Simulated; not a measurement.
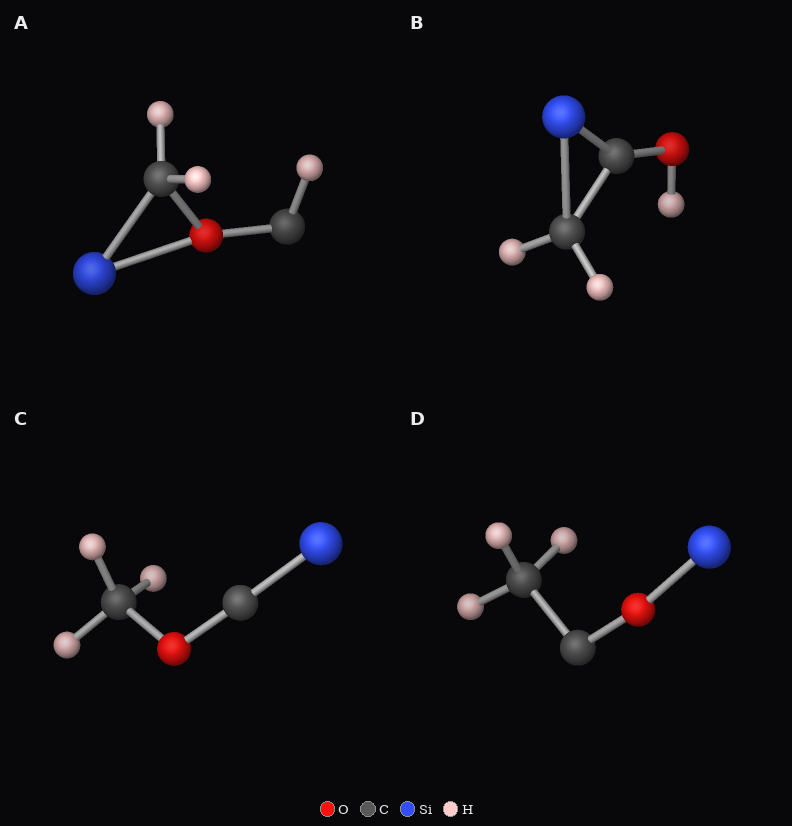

4 stationary structures of one formula. Charge −1, singlet. Geometries: PBE0-D4/def2-TZVPD. Electronic energies: RHF-CCSD(T) (frozen core)/def2-TZVPPD, without zero-point energy. No frequency run is at hand to confirm each as a minimum. Each is one conformer, not always the lowest.

Which is lowest in energy, and by how much?

B is lowest (Cs); C lies 0.220 eV above it (Cs), D lies 1.163 eV above it (Cs), A lies 3.372 eV above it (Cs).

Timing: 4 timed runs behind this (CCSD(T)/def2-TZVPPD; inputs of 7 atoms) took 37 s to 1.9 min of wall time each, on 2 threads of Arm Neoverse V1 or Arm Neoverse V2. The hosts were shared, and the program was a development build.
